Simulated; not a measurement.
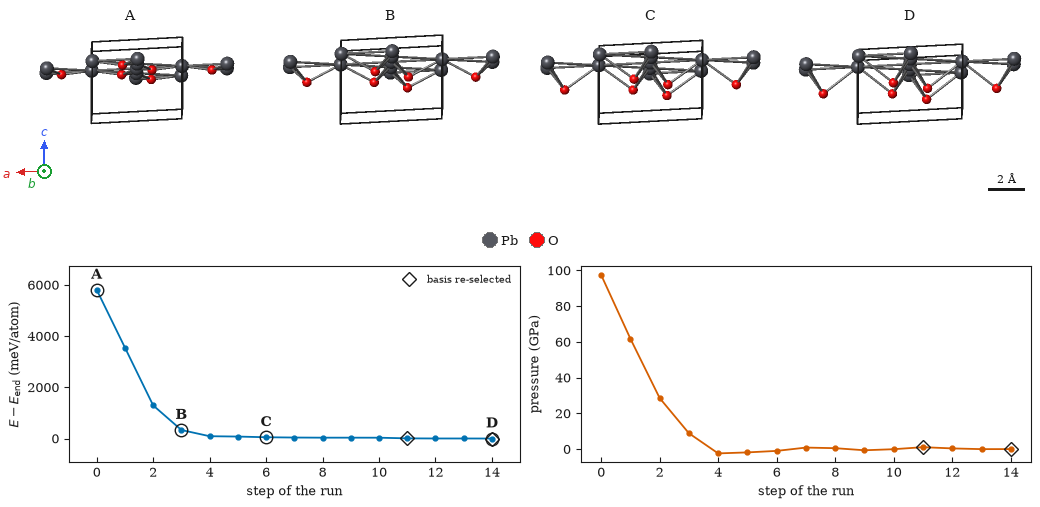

Frames of a relaxation of solid Pb$_{3}$O$_{2}$ (built on the random type) (coarse preliminary run), marked on the history of the run. The picture is a ball-and-stick view of the cell of the calculation, seen from a free direction.

Case: random cell with space group P6mm (No. 183).

Level of theory: DFT PBE, scalar-relativistic, plane waves, PAW. Settings: plane-wave cutoff 420 eV; k-point mesh 3 × 3 × 4; occupations gaussian; smearing width 0.1 eV; no spin polarisation; cell and atoms relaxed; force threshold 0.04 eV/Å; at most 70 steps.

**Describe the path.**

Over 12 accepted moves (14 points after the start) the energy falls by 5810 meV per atom. The largest force component goes from 9.4 to 0.0067 eV/Å. The pressure goes from 97.50 to 0.04 GPa. The SCF was repeated twice at an unchanged geometry on a basis and grid sized afresh for the cell, which shifted the energy by 25.7 meV per atom at most. The largest moves relative to the cell, 0.79 Å, are those of O atoms. Largest moves by element: O 0.79 Å, Pb 0.53 Å. Cell: a = b 5.836 → 6.730 Å (+15.3 %), c 4.059 → 3.587 Å (−11.6 %). Volume +17.5 %. Some distances before and after: O–Pb 4.190 → 2.840 Å, O–Pb 1.699 → 2.464 Å, Pb–Pb 2.918 → 3.365 Å. Bond angles that change, for instance: O–Pb–O 164.9° → 104.1°, Pb–O–Pb 118.3° → 86.1°, Pb–Pb–O 149.2° → 133.1°. The space group stays P6mm (No. 183). The run took 74 s on 1 thread of Arm Neoverse V1, on a shared host, peak memory 0.34 GiB. Energy changes below include the shifts from bases selected anew. From step 0 to 3: O atoms move most (0.47 Å), volume +27.7 %, energy −5477 meV per atom. From step 3 to 6: O atoms move most (0.28 Å), volume −4.3 %, energy −283 meV per atom. From step 6 to 14: O atoms move most (0.12 Å), volume −3.8 %, energy −50.0 meV per atom.

Limits of the set-up: the k-point mesh may be coarse for a cell with partly filled bands.
